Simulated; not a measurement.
## One crystal, many levels of theory: WSi2N4/WSi2N4 (MoSi2N4 type bilayer)

Aim: the gap of WSi2N4/WSi2N4 (MoSi2N4 type bilayer) at several levels of theory on one structure, with the time that each takes.

Calculated with an electronic-structure code; density functionals, hybrids and G0W0, plane waves, PAW.

## 1. The structure

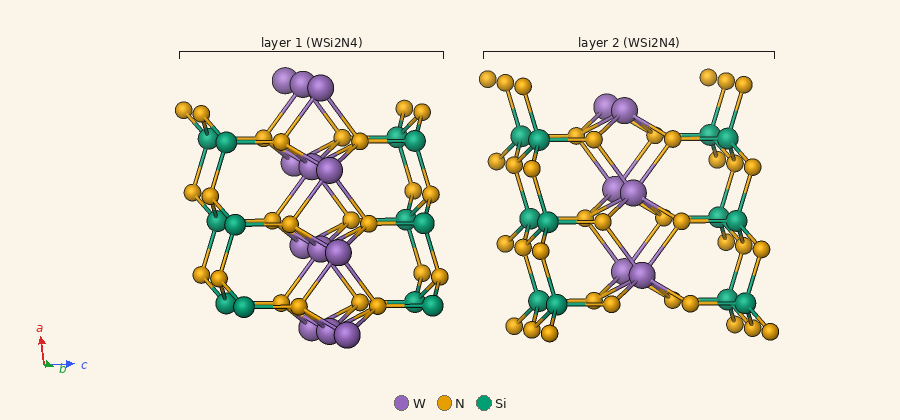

Start, viewed from the side, with the c axis across the page; tungsten purple, nitrogen orange, silicon teal. 3×2×1 cells are drawn. Bonds to atoms that aren't drawn are left out. Some periodic images of atoms are drawn too.

The cell holds 14 atoms: 2 W, 8 N and 4 Si. Cell: a = 2.883 Å, b = 2.883 Å, c = 56.900 Å, α = 90.0°, β = 90.0°, γ = 120.0°. It derives from N4Si2W1. Regions: layer 1 (WSi2N4), 7 atoms (1 W, 4 N and 2 Si); layer 2 (WSi2N4), 7 atoms (1 W, 4 N and 2 Si). Vacuum lies along c.

Structure file:

```xyz
14
Lattice="2.8826 0.0000 0.0000 -1.4413 2.4964 0.0000 0.0000 0.0000 56.9000" Properties=species:S:1:pos:R:3
W     0.0000    0.0000   23.5179
N     0.0000    1.6643   24.7595
N     0.0000    1.6643   22.2751
Si    0.0000    1.6643   26.4929
Si    0.0000    1.6643   20.5401
N     1.4413    0.8321   26.9967
N     1.4413    0.8321   20.0321
W     1.4413    0.8321   33.3821
N     0.0000    1.6643   34.6249
N     0.0000    1.6643   32.1405
Si    0.0000    1.6643   36.3599
Si    0.0000    1.6643   30.4071
N     0.0000    0.0000   36.8679
N     0.0000    0.0000   29.9033
```

The structure was relaxed with PBEsol-D3(BJ). At the settings of the band run the largest force is still 0.09 eV/Å. The runs that relaxed it are not among those shown. Spin-orbit coupling is left out unless a step names it. The Coulomb interaction is cut off across the vacuum.

## 2. PBEsol on the 9×9×1 mesh

Levels along a band path, at the cheap level, show where the edges lie and whether the meshes to come will hold them.

This step: DFT, PBEsol, plane waves, PAW; PAW set soft_1.

Contents of input.yaml:

```yaml
crystal:
  lattice:
    - [2.8825925047, 0.0, 0.0]
    - [-1.4412962523, 2.4963983378, 0.0]
    - [0.0, 0.0, 56.9]
  atoms:
    - { symbol: W, position: [0.0, 0.0, 0.4133203399] }
    - { symbol: "N", position: [0.3333333333, 0.6666666667, 0.4351404233] }
    - { symbol: "N", position: [0.3333333333, 0.6666666667, 0.3914787522] }
    - { symbol: Si, position: [0.3333333333, 0.6666666667, 0.4656037339] }
    - { symbol: Si, position: [0.3333333333, 0.6666666667, 0.3609861213] }
    - { symbol: "N", position: [0.6666666667, 0.3333333333, 0.4744589381] }
    - { symbol: "N", position: [0.6666666667, 0.3333333333, 0.352058323] }
    - { symbol: W, position: [0.6666666667, 0.3333333333, 0.5866796601] }
    - { symbol: "N", position: [0.3333333333, 0.6666666667, 0.6085212478] }
    - { symbol: "N", position: [0.3333333333, 0.6666666667, 0.5648595767] }
    - { symbol: Si, position: [0.3333333333, 0.6666666667, 0.6390138787] }
    - { symbol: Si, position: [0.3333333333, 0.6666666667, 0.5343962661] }
    - { symbol: "N", position: [0.0, 0.0, 0.647941677] }
    - { symbol: "N", position: [0.0, 0.0, 0.5255410619] }
  periodic: [true, true, false]
kpoints:
  mp_grid: { grid: [9, 9, 1] }
  band_path:
    path:
      - [0, 0, 0]
      - [0.5, 0, 0]
      - [0.3333333333333, 0.3333333333333, 0]
      - [0, 0, 0]
    npoints: 10
hamiltonian:
  xc: pbesol
  pseudopotentials: { kind: paw, paw: { folder: soft_1 }, xc_functional: pbe }
scf:
  occupations: { method: fermi_dirac, width: 0.02 }
  n_extra_bands: 8
output:
  eigenvalues: true
  forces: true
  stress: true
  write_density: true
  write_potential: true
  elf: true
  volumetric_format: npy
```

Started as:

```bash
$ dft run input.yaml --threads 3 --pin off --max-ram 92160MiB --backend cuda --events-out ev --progress --plain --runs-dir out --devices 1 --max-vram 13GiB
```

Numbers of over 12 decimals in the logs are rounded to 6 here.

What it wrote:

```text
scf.n_extra_bands = 8 over 42 filled bands (N_el = 84.0): the run solves 50 bands
GPUs: using 1 of 1 available (devices: 1).
Engine: dft, x86_64-unknown-linux-gnu
Pseudopotentials: kind: paw
Pseudopotential: W, paw, valence charge 14, recommended cutoff 420 eV (normal), soft_1/W.paw
Pseudopotential: N, paw, valence charge 5, recommended cutoff 420 eV (normal), soft_1/N.paw
Pseudopotential: Si, paw, valence charge 4, recommended cutoff 420 eV (normal), soft_1/Si.paw
Functional definition: PBEsol
  exchange = pbesol_x
  correlation = pbesol_c
device memory: the entry about to start is reckoned to put 5.8 GiB on a device that reports 42.9 GiB free (of which the cap on the GPU budget leaves the run 13.0 GiB)
GPU FFT provider: cuFFT
GPU libraries: cuBLAS 13.8.2, cuFFT 12.4.0, cuSOLVER 12.3.4
Crystal: 14 atoms, lattice volume = 409.458 Å³
Basis set: ecut = 420 eV, 7991 PW (Γ), exchange–correlation on 40×40×768 points (8 copies of the dense FFT grid, shifted against one another)
Bands: 50, of which v1, the nominal top of the filled ones, is band 42 counted from 1 (41 counted from 0)
Symmetry: 12 space group operations
Space group: P-3m1 (ITA 164), of the structure as read, at distance tolerance 7.4e-5 Å
k-points: 12 of 81
Non-local potential: W, projectors of the file, l = 0: 3, l = 1: 2, l = 2: 2, l = 3: 1
Non-local potential: N, projectors of the file, l = 0: 2, l = 1: 2, l = 2: 1
Non-local potential: Si, projectors of the file, l = 0: 2, l = 1: 2, l = 2: 1
PAW form: soft (Blöchl's): semilocal exchange-correlation on the pseudo side does not see the compensation charge
PAW frozen core: W, regenerated for the run's functional, and the local potential with it (the file was generated under x = pbe(κ = 0.804, μ = 0.219515), c = pbe(β = 0.066725))
PAW frozen core: N, regenerated for the run's functional, and the local potential with it (the file was generated under x = pbe(κ = 0.804, μ = 0.219515), c = pbe(β = 0.066725))
PAW frozen core: Si, regenerated for the run's functional, and the local potential with it (the file was generated under x = pbe(κ = 0.804, μ = 0.219515), c = pbe(β = 0.066725))
PAW one-centre angular grid: W, 590 points (default); XC on 64 Gauss nodes
PAW one-centre angular grid: N, 110 points (default); XC on 64 Gauss nodes
PAW one-centre angular grid: Si, 110 points (default); XC on 64 Gauss nodes
Initial density: superposition of atomic densities (neutral atoms: chi_scale 0, normalization atom)
Initial wavefunctions: pseudopotential atomic-orbital guess
GPU buffer pool allocated for 153600 grid points (all kernels)
GPU transforms: local potential and band sums: pruned to the plane-wave sphere, on 20×20×384
Functional: x = pbesol(κ = 0.804, μ = 0.123457), c = pbesol(β = 0.046)
SCF iter   1: F=—  HF=-26058.045072 eV  |F-HF|=—  |Δ(HF+E_count)|=         —  Δρ=1.03e-1  dr2=4.73e1  ethr=3.10e-3  ⟨swp⟩=14.8  Hψ=4880  notcnv=0
preconditioner: auto → Resta (q_TF=auto, 2.095 Å⁻¹)  ε∞=2.4  [insulator: Δε(μ)=2.377 eV  Ē_g=12.983 eV  σ=0.020 eV  W_gap=1.00  n_scr=36 (ndim 8)  ℏωp=15.1 eV  f_vac=0.641  D(μ)=0.00/eV (n_scr^D=0)  ε∞_Penn≈2.4  vacuum switching on, ρ_ref=1.2e-2 e/Å³]
SCF iter   2: F=—  HF=-26045.501481 eV  |F-HF|=—  |Δ(HF+E_count)|=    1.25e1  Δρ=4.14e-2  dr2=7.25e0  ethr=3.10e-3  ⟨swp⟩=6.0  Hψ=2299  notcnv=0  defer=30
SCF iter   3: F=—  HF=-26044.280142 eV  |F-HF|=—  |Δ(HF+E_count)|=    1.22e0  Δρ=1.80e-2  dr2=9.00e-1  ethr=3.10e-3  ⟨swp⟩=4.8  Hψ=1513  notcnv=0  defer=30
SCF iter   4: F=—  HF=-26044.127581 eV  |F-HF|=—  |Δ(HF+E_count)|=   1.53e-1  Δρ=7.26e-3  dr2=1.47e-1  ethr=1.07e-3  ⟨swp⟩=3.6  Hψ=1179  notcnv=0  defer=30
SCF iter   5: F=—  HF=-26044.110404 eV  |F-HF|=—  |Δ(HF+E_count)|=   1.72e-2  Δρ=1.12e-3  dr2=1.01e-2  ethr=1.75e-4  ⟨swp⟩=4.2  Hψ=1448  notcnv=0  defer=30
SCF iter   6: F=—  HF=-26044.109998 eV  |F-HF|=—  |Δ(HF+E_count)|=   4.06e-4  Δρ=5.01e-4  dr2=1.49e-3  ethr=1.20e-5  ⟨swp⟩=5.2  Hψ=1500  notcnv=0  defer=30
SCF iter   7: F=—  HF=-26044.110319 eV  |F-HF|=—  |Δ(HF+E_count)|=   3.21e-4  Δρ=3.24e-4  dr2=1.61e-3  ethr=1.78e-6  ⟨swp⟩=4.0  Hψ=1495  notcnv=0  defer=30
SCF iter   8: F=—  HF=-26044.110242 eV  |F-HF|=—  |Δ(HF+E_count)|=   7.70e-5  Δρ=1.07e-4  dr2=9.30e-5  ethr=1.78e-6  ⟨swp⟩=2.8  Hψ=852  notcnv=0  defer=30
SCF iter   9: F=—  HF=-26044.110515 eV  |F-HF|=—  |Δ(HF+E_count)|=   2.73e-4  Δρ=4.52e-5  dr2=1.74e-5  ethr=1.11e-7  ⟨swp⟩=3.3  Hψ=1372  notcnv=0  defer=30
SCF iter  10: F=—  HF=-26044.110514 eV  |F-HF|=—  |Δ(HF+E_count)|=   1.58e-6  Δρ=1.18e-5  dr2=1.08e-6  ethr=2.07e-8  ⟨swp⟩=3.6  Hψ=1294  notcnv=0  defer=30
SCF iter  11: F=—  HF=-26044.110514 eV  |F-HF|=—  |Δ(HF+E_count)|=   1.46e-7  Δρ=4.97e-6  dr2=1.17e-7  ethr=1.29e-9  ⟨swp⟩=3.5  Hψ=1423  notcnv=0  defer=30
SCF iter  12: F=-26044.110514 eV  HF=-26044.110514 eV  |F-HF|=6.98e-10  |Δ(HF+E_count)|=   2.27e-8  Δρ=1.45e-6  dr2=8.43e-9  ethr=1.19e-10  ⟨swp⟩=35.1  Hψ=8679  notcnv=0
SCF 1 converged in 12 iterations: F = -26044.110514 eV  dr2 = 8.43e-9
[...]
device memory: the entry about to start is reckoned to put 4.1 GiB on a device that reports 43.9 GiB free (of which the cap on the GPU budget leaves the run 13.0 GiB)
NSCF: frozen V_eff on 31 k-points
WARN: The output density's exchange-correlation potential varies sharply where the density is thin. Do not read a vacuum level from v_tot or v_xc, or from such a field of the output density. On a cell that repeats whose density bears no net charge and no dipole along the vacuum's axis use v_es (v_loc + v_h of the components); under efield.dipole_correction with no amplitude use v_es + v_field, which holds any externa [...]
SCF converged after 12 iterations
Free energy (F): -26044.110514 eV
Harris-Foulkes:  -26044.110514 eV  (|F-HF|=6.98e-10)
Internal energy: -26044.110514 eV  (E = F + TS)
E sigma→0 (E₀):  -26044.110514 eV
Fermi energy:    -4.137130 eV
--- Per-component energies (eV) ---
  E_band       = -1730.933199
  E_kinetic    = 2076.886751
  E_local      = -711814.985556  (includes V_loc(G=0)·N_el)
  E_nonlocal   = 320.533390
  E_hartree    = 354727.436518
  E_xc         = -1237.822238
  E_vxc        = -1267.975605  (∫ρ·V_xc dr)
  E_paw        = -19881.962701  (= ΣΔE_a)
  E_vpaw       = -500.259446  (= ΣTr[D̂ρ^β])
  E_aug_tail   = 0.007183  (compensation charges beyond the density's cutoff)
  E_ewald      = 349765.001390
  E_core_change = 0.794749  (= ΣΔE_core)
  E_smearing   = -0.000000  (= −TS)
  E_closure    = -0.000000  (closes the sum)
  Σ components = -26044.110514   (vs F -26044.110514, Δ=0.00e0)
--- Forces (eV/Å), atoms counted from 1 ---
  atom   1  W     -0.00000000     0.00000000    -0.03249461
  atom   2  N      0.00000000    -0.00000000     0.00824105
  atom   3  N      0.00000000    -0.00000000    -0.02189990
  atom   4  Si     0.00000000    -0.00000000     0.00009042
  atom   5  Si     0.00000000    -0.00000000    -0.08654281
  atom   6  N      0.00000000     0.00000000     0.00445949
  atom   7  N     -0.00000000     0.00000000    -0.03773204
  atom   8  W      0.00000000    -0.00000000     0.03249461
  atom   9  N     -0.00000000     0.00000000     0.02189990
  atom  10  N     -0.00000000     0.00000000    -0.00824105
  atom  11  Si    -0.00000000     0.00000000     0.08654281
  atom  12  Si     0.00000000     0.00000000    -0.00009042
  atom  13  N      0.00000000    -0.00000000     0.03773204
  atom  14  N      0.00000000    -0.00000000    -0.00445949
  max |Σ_I F_I| component: 2.78e-17 eV/Å
--- 2D stress c σ (N/m, compression-positive) ---
        7.350151      -0.000000       0.000000
       -0.000000       7.350151       0.000000
        0.000000       0.000000       0.000000
  P = ½ c Tr σ = 7.3502 N/m
--- Band table (eV; the first three rows and the last of 12) ---
  k-point 0: bands = [... 38 lower, -8.0536, -7.5518, -5.2150, -5.1181, -2.2190, -2.2190, -2.2181, -2.2181, ... 4 higher]
  k-point 1: bands = [... 38 lower, -7.7860, -7.4905, -5.4900, -5.4519, -2.4551, -2.3645, -2.2160, -2.2150, ... 4 higher]
  k-point 2: bands = [... 38 lower, -7.9225, -7.5751, -6.3027, -6.2862, -2.2791, -2.2071, -2.1172, -2.1160, ... 4 higher]
  k-point 11: bands = [... 38 lower, -7.7708, -7.7708, -5.5304, -5.5304, -3.0887, -3.0887, -0.5249, -0.3327, ... 4 higher]
  ° read free of the cell's end (the report's vacuum.weakly_bound_levels)
```

Wall time 11 s (1 × NVIDIA H100 80GB HBM3 (shared by 6 runs) with 3 threads of AMD EPYC 7R13 (Zen 3), shared host); peak memory 1.1 GiB.

Reading the cycles: dr2 is the Hartree energy of the density residual (eV), the measure of convergence; HF is the Harris–Foulkes estimate of the energy, which meets the free energy F at convergence.

Numbers from this step:

```
filled bands                    : 42
gap                             : 1.876 eV
valence top at                  : Γ
conduction bottom at            : M
least direct gap                : 2.442 eV
cell height                     : 56.90 Å
thickness between outer atoms   : 16.84 Å
ionisation potential (top face) : 5.118 eV
electron affinity (top face)    : 3.242 eV
```

The gap is indirect, with the least direct gap 0.57 eV higher.

## 3. PBEsol+SOC on the 9×9×1 mesh

Spin-orbit coupling can split or shift the edges; a non-collinear run measures by how much.

This step: DFT, PBEsol with spin-orbit coupling, plane waves, PAW; PAW set soft_1.

input.yaml, as its differences from that of step 2:

```diff
@@ -24,14 +24,13 @@
   band_path:
-    path:
-      - [0, 0, 0]
-      - [0.5, 0, 0]
-      - [0.3333333333333, 0.3333333333333, 0]
-      - [0, 0, 0]
-    npoints: 10
+    path: [[0.0, 0.0, 0.0], [0.5, 0.0, 0.0], [0.3333333333, 0.3333333333, 0.0]]
+    npoints: 1
 hamiltonian:
   xc: pbesol
-  pseudopotentials: { kind: paw, paw: { folder: soft_1 }, xc_functional: pbe }
+  pseudopotentials: { kind: paw_fr, paw: { folder: soft_1 }, xc_functional: pbe }
 scf:
-  occupations: { method: fermi_dirac, width: 0.02 }
-  n_extra_bands: 8
+  occupations: { method: fixed }
+  n_extra_bands: 16
+magnetization:
+  noncollinear: true
+  spin_orbit: true
 output:
@@ -40,5 +39 @@
   stress: true
-  write_density: true
-  write_potential: true
-  elf: true
-  volumetric_format: npy
```

What it wrote:

```text
[...]
GPUs: using 1 of 1 available (devices: 1).
[...]
non-collinear run that drives no moment, with spin-orbit: no starting moment large enough to seed its density (crystal.atoms[].spin), no starting occupations that ask for one, no magnetisation constraint and no magnetic field, so the semilocal B_xc is pinned to zero
[...]
GPU FFT provider: cuFFT
GPU libraries: cuBLAS 13.8.2, cuFFT 12.4.0, cuSOLVER 12.3.4
Crystal: 14 atoms, lattice volume = 409.458 Å³
Basis set: ecut = 420 eV, 7991 PW (Γ), exchange–correlation on 40×40×768 points (8 copies of the dense FFT grid, shifted against one another)
Bands: 100, of which v1, the nominal top of the filled ones, is band 84 counted from 1 (83 counted from 0)
Symmetry: 12 space group operations + 12 with time reversal
[...]
k-points: 12 of 81
[...]
atom  12  Si    -0.00000000     0.00000000     0.00295230
  atom  13  N      0.00000000    -0.00000000     0.03826187
  atom  14  N     -0.00000000    -0.00000000    -0.00501833
  max |Σ_I F_I| component: 6.48e-17 eV/Å
--- 2D stress c σ (N/m, compression-positive) ---
        7.150138      -0.000000       0.000000
       -0.000000       7.150138       0.000000
        0.000000       0.000000       0.000000
  P = ½ c Tr σ = 7.1501 N/m
--- Band table (eV; the first three rows and the last of 12) ---
  k-point 0: bands = [... 80 lower, -5.2142, -5.2142, -5.1182, -5.1182, -2.4023, -2.4023, -2.4014, -2.4014, ... 12 higher]
  k-point 1: bands = [... 80 lower, -5.4863, -5.4863, -5.4484, -5.4484, -2.5451, -2.5451, -2.4796, -2.4796, ... 12 higher]
  k-point 2: bands = [... 80 lower, -6.2911, -6.2911, -6.2752, -6.2752, -2.3875, -2.3875, -2.3391, -2.3391, ... 12 higher]
  k-point 11: bands = [... 80 lower, -5.7225, -5.7225, -5.3245, -5.3245, -3.1024, -3.1024, -3.0945, -3.0945, ... 12 higher]
  ° read free of the cell's end (the report's vacuum.weakly_bound_levels)
[key lines of the parts left out:]
SCF converged after 12 iterations
Magnetization: |M| = 0.0000 μB,  M = (+0.0000, +0.0000, +0.0000) μB
Free energy (F): -26092.372580 eV
Fermi energy:    -5.118237 eV
```

Wall time 12 s (1 × NVIDIA H100 80GB HBM3 (shared by 6 runs) with 3 threads); peak memory 1.1 GiB; 17 s of CPU time.

Numbers from this step:

| Item | Value |
| --- | --- |
| gap | 1.872 eV |
| valence top at | Γ |
| conduction bottom at | M |
| least direct gap | 2.222 eV |
| cell height | 56.90 Å |
| thickness between outer atoms | 16.84 Å |
| ionisation potential (top face) | 5.118 eV |
| electron affinity (top face) | 3.246 eV |

The gap is that of PBEsol.

(Part 1 of 2 ends here.)

[Paths, hosts, dates, memory and timing lines, banners, echoed tables and standing remarks are left out of the program output.]

[Logs are printed without paths, hosts, clocks, repeated set-up lines and the standing remarks that a program may print on its own settings, such as how far it seeks lower states.]

[Runs of the session that timed out or met a known fault of the program may be left out.]

[Cells called generated may have been cut or substituted from an entry of the Crystallography Open Database or the Materials Project.]

[Hosts, paths, dates, database ids (printed as entryN), source tags and the programs' standing remarks are cut or masked in the printed files.]
